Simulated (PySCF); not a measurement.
**Run report: C4H5ClOSi, geometry relaxation**

System: C4H5ClOSi, SMILES O=C1[SiH2]CC=C1Cl.
Method: PBE0-D3(BJ)/def2-SVP geometry optimisation, gas phase (PySCF 2.14.0).

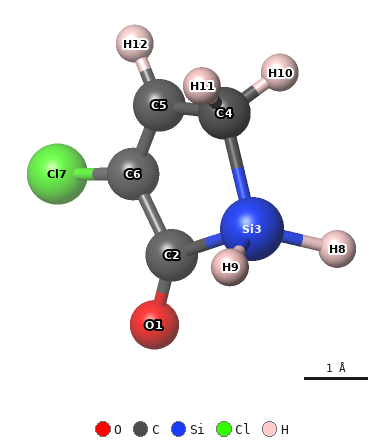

Figure 1. The input geometry (ball-and-stick view, seen at a tilt; atoms are numbered from 1 in the order of the input).

Input
```
{"job": {"xc": "PBE0", "basis": "def2-SVP", "d3": "d3bj", "grid": 1, "shake": 0.01, "kind": "geom"}, "charge": 0, "multiplicity": 1}
O      2.340490    -1.298430    -0.393570
C      1.276200    -0.685390    -0.223320
Si    -0.489640    -1.403090     0.141710
C     -1.194640     0.354740     0.215670
C     -0.094570     1.279280    -0.050350
C      1.125690     0.791690    -0.257610
Cl     2.524290     1.764460    -0.565250
H     -0.495790    -2.093490     1.426690
H     -0.976310    -2.202330    -0.937100
H     -1.685080     0.594290     1.190910
H     -2.017280     0.519210    -0.515580
H     -0.273680     2.350780    -0.041200
```

The first line tells a small driver script what to run in PySCF; the rest is the geometry in Å.

Launch command:
```bash
OMP_NUM_THREADS=1 python <driver script> task.json out
```

Output
```
step   0  E = -979.38473904  max force = 0.042810
step   1  E = -979.38929573  max force = 0.008642
step   2  E = -979.39019265  max force = 0.004069
step   3  E = -979.39069072  max force = 0.002190
step   4  E = -979.39080244  max force = 0.001749
step   5  E = -979.39083142  max force = 0.000690
step   6  E = -979.39083742  max force = 0.000298
optimisation converged
```

Trajectory as extended XYZ (Å, eV, eV/Å), 7 frames, from step=0 to step=6
```
12
Properties=species:S:1:pos:R:3:forces:R:3 step=0 energy=-26650.41620
O     2.3405   -1.2984   -0.3936   -2.1073   1.3779   0.3226
C     1.2762   -0.6854   -0.2233    2.2014  -1.5515  -0.3836
Si   -0.4896   -1.4031    0.1417    0.8646   1.3278   0.4345
C    -1.1946    0.3547    0.2157   -1.9572  -0.4184   0.3842
C    -0.0946    1.2793   -0.0503    0.0245   0.6754   0.1404
C     1.1257    0.7917   -0.2576    1.3514  -0.2359  -0.2920
Cl    2.5243    1.7645   -0.5653   -0.2340  -0.1873   0.0577
H    -0.4958   -2.0935    1.4267   -0.0968  -0.3496   0.4897
H    -0.9763   -2.2023   -0.9371   -0.4842  -0.7385  -0.9018
H    -1.6851    0.5943    1.1909    0.2572  -0.1270  -0.2734
H    -2.0173    0.5192   -0.5156    0.1897  -0.0862   0.0896
H    -0.2737    2.3508   -0.0412   -0.0092   0.3132  -0.0679
12
Properties=species:S:1:pos:R:3:forces:R:3 step=1 energy=-26650.54019
O     2.2323   -1.1709   -0.9456    0.2771  -0.3218   0.1681
C     1.2846   -0.6640   -0.4071   -0.2945   0.4444  -0.2521
Si   -0.4151   -1.3938    0.1690   -0.0583  -0.0920  -0.1671
C    -1.2173    0.3161    0.3572    0.0194   0.0482   0.0265
C    -0.1007    1.2830    0.0699   -0.0196  -0.0455   0.1127
C     1.1209    0.8165   -0.2563   -0.0279   0.0060  -0.0109
Cl    2.4626    1.8191   -0.6216    0.0760   0.0576  -0.0221
H    -0.3469   -2.1806    1.4308    0.0141  -0.0081   0.0225
H    -1.0015   -2.1977   -0.9428   -0.0416  -0.0389   0.0882
H    -1.6390    0.5054    1.3565    0.0090  -0.0234   0.0960
H    -2.0577    0.4741   -0.3409    0.0436  -0.0316  -0.0583
H    -0.2808    2.3614    0.1264    0.0026   0.0052  -0.0033
12
Properties=species:S:1:pos:R:3:forces:R:3 step=2 energy=-26650.56460
O     2.2368   -1.2040   -0.8952    0.0954   0.0718   0.1307
C     1.2763   -0.6503   -0.4221   -0.0407   0.0069  -0.1245
Si   -0.4218   -1.3946    0.1500   -0.0023   0.0483  -0.0877
C    -1.2149    0.3160    0.3564   -0.0180   0.0379   0.0419
C    -0.0990    1.2846    0.0690   -0.0150   0.0739   0.0626
C     1.1236    0.8322   -0.2753   -0.0301  -0.2092  -0.0645
Cl    2.4695    1.8383   -0.6301   -0.0315  -0.0141  -0.0025
H    -0.3435   -2.1709    1.4193    0.0417  -0.0111  -0.0020
H    -1.0200   -2.2157   -0.9409   -0.0365  -0.0151   0.0481
H    -1.6253    0.4943    1.3653    0.0140  -0.0144  -0.0072
H    -2.0576    0.4767   -0.3381    0.0223   0.0157  -0.0173
H    -0.2824    2.3620    0.1373    0.0007   0.0094   0.0222
12
Properties=species:S:1:pos:R:3:forces:R:3 step=3 energy=-26650.57815
O     2.2762   -1.1977   -0.8359   -0.1088   0.1058   0.0503
C     1.2743   -0.6507   -0.4430    0.0691  -0.1126   0.0703
Si   -0.4277   -1.3941    0.1244    0.0236   0.0419  -0.0178
C    -1.2155    0.3185    0.3571   -0.0511   0.0171   0.0283
C    -0.1034    1.2904    0.0717    0.0122  -0.1077  -0.0148
C     1.1071    0.8258   -0.3004    0.0562   0.0682  -0.0712
Cl    2.4562    1.8317   -0.6460    0.0079   0.0115  -0.0210
H    -0.3271   -2.1618    1.3987    0.0418  -0.0069  -0.0164
H    -1.0484   -2.2320   -0.9386   -0.0456   0.0071  -0.0002
H    -1.6098    0.4808    1.3760   -0.0122  -0.0232  -0.0499
H    -2.0628    0.4893   -0.3292   -0.0106   0.0199   0.0159
H    -0.2775    2.3683    0.1608    0.0175  -0.0211   0.0265
12
Properties=species:S:1:pos:R:3:forces:R:3 step=4 energy=-26650.58119
O     2.2909   -1.1907   -0.8024   -0.0261  -0.0262   0.0033
C     1.2772   -0.6484   -0.4385    0.0590  -0.0390   0.0142
Si   -0.4304   -1.3922    0.1144    0.0232  -0.0004   0.0169
C    -1.2195    0.3171    0.3590    0.0296  -0.0442  -0.0092
C    -0.1023    1.2819    0.0735   -0.0017   0.0899  -0.0083
C     1.1074    0.8281   -0.3138   -0.0425   0.0112  -0.0015
Cl    2.4498    1.8396   -0.6727   -0.0409  -0.0228   0.0059
H    -0.3144   -2.1646    1.3844    0.0190  -0.0083  -0.0103
H    -1.0663   -2.2282   -0.9416   -0.0108   0.0113  -0.0144
H    -1.6096    0.4703    1.3796   -0.0104   0.0033  -0.0133
H    -2.0687    0.4971   -0.3227    0.0029   0.0126   0.0093
H    -0.2726    2.3586    0.1763   -0.0013   0.0126   0.0074
12
Properties=species:S:1:pos:R:3:forces:R:3 step=5 energy=-26650.58198
O     2.2923   -1.1941   -0.7919    0.0269   0.0008   0.0015
C     1.2791   -0.6487   -0.4328   -0.0355  -0.0171  -0.0184
Si   -0.4280   -1.3928    0.1126   -0.0039   0.0027   0.0268
C    -1.2180    0.3162    0.3602    0.0142  -0.0148   0.0006
C    -0.1041    1.2858    0.0749   -0.0005  -0.0118  -0.0036
C     1.1033    0.8287   -0.3156    0.0098   0.0261   0.0012
Cl    2.4418    1.8404   -0.6836    0.0046   0.0028   0.0008
H    -0.3053   -2.1716    1.3779   -0.0013  -0.0056  -0.0032
H    -1.0681   -2.2230   -0.9462    0.0029   0.0118  -0.0097
H    -1.6098    0.4666    1.3799   -0.0114   0.0079   0.0089
H    -2.0675    0.4983   -0.3203   -0.0041  -0.0018   0.0010
H    -0.2741    2.3626    0.1802   -0.0018  -0.0011  -0.0059
12
Properties=species:S:1:pos:R:3:forces:R:3 step=6 energy=-26650.58214
O     2.2934   -1.1923   -0.7927    0.0034   0.0028   0.0058
C     1.2793   -0.6484   -0.4331   -0.0071  -0.0003  -0.0117
Si   -0.4271   -1.3931    0.1137   -0.0005  -0.0022   0.0153
C    -1.2177    0.3150    0.3620    0.0056  -0.0038   0.0036
C    -0.1050    1.2855    0.0746    0.0010  -0.0063   0.0002
C     1.1031    0.8296   -0.3154    0.0022   0.0061  -0.0013
Cl    2.4410    1.8421   -0.6832    0.0014   0.0008  -0.0007
H    -0.3038   -2.1751    1.3770   -0.0018  -0.0042  -0.0037
H    -1.0672   -2.2197   -0.9480    0.0019   0.0074  -0.0063
H    -1.6107    0.4668    1.3815   -0.0004   0.0048   0.0007
H    -2.0675    0.4960   -0.3185   -0.0039  -0.0041   0.0002
H    -0.2764    2.3622    0.1776   -0.0017  -0.0009  -0.0022
```

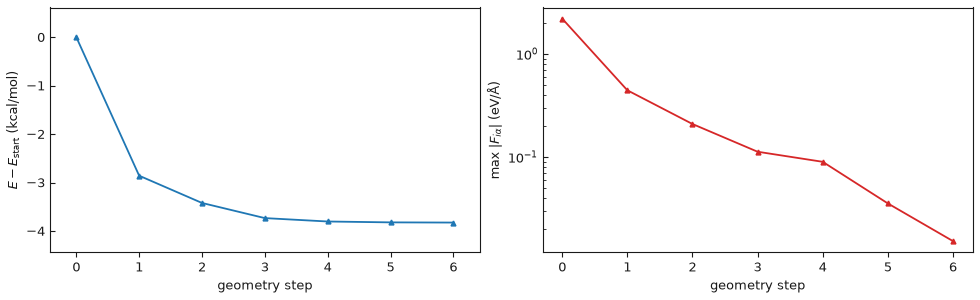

Figure 2. Progress of the relaxation, step by step (steps are counted from 0).

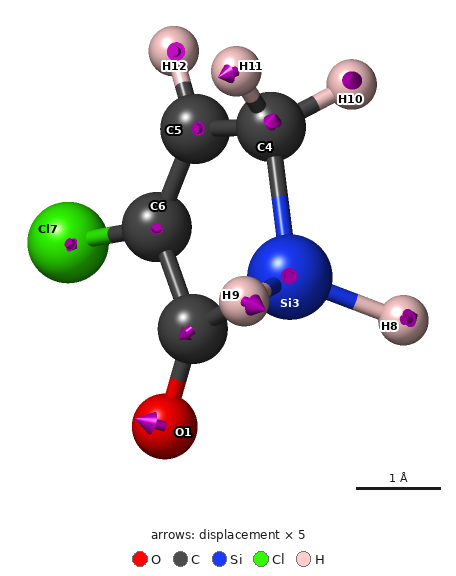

Figure 3. The starting structure with the displacements as pink arrows, magnified 5 times (ball-and-stick view, seen at a tilt). The two geometries are laid on each other by the best rigid fit. The largest move after the best rigid fit is that of O1, 0.078 Å. By element the largest moves are O 0.078 Å, H 0.072 Å, C 0.048 Å, Si 0.039 Å, Cl 0.031 Å. Among the contacts that change: Si3–H9 1.428 → 1.490 Å, C4–C5 1.461 → 1.504 Å, O1–C2 1.240 → 1.206 Å, Si3–H8 1.459 → 1.491 Å. Among the angles that change: H10–C4–H11 102.6° → 105.8°, C2–Si3–C4 90.2° → 93.3°, H8–Si3–H9 113.5° → 110.4°. The energy falls by 3.83 kcal/mol in 6 geometry steps. Largest force component: 2.2 eV/Å at the start, 0.015 eV/Å at the end. (Atoms are counted from 1 in the order of the input.)

Key numbers

```csv
quantity,value
outcome,converged
total energy,−979.390837 hartree
dipole moment,4.15 D
point group,C1
hardware,"1 CPU thread, shared host"
wall time,79 s
peak memory,0.52 GiB
```

Hardware: one thread of Arm Neoverse N1. The machine was shared with other jobs.
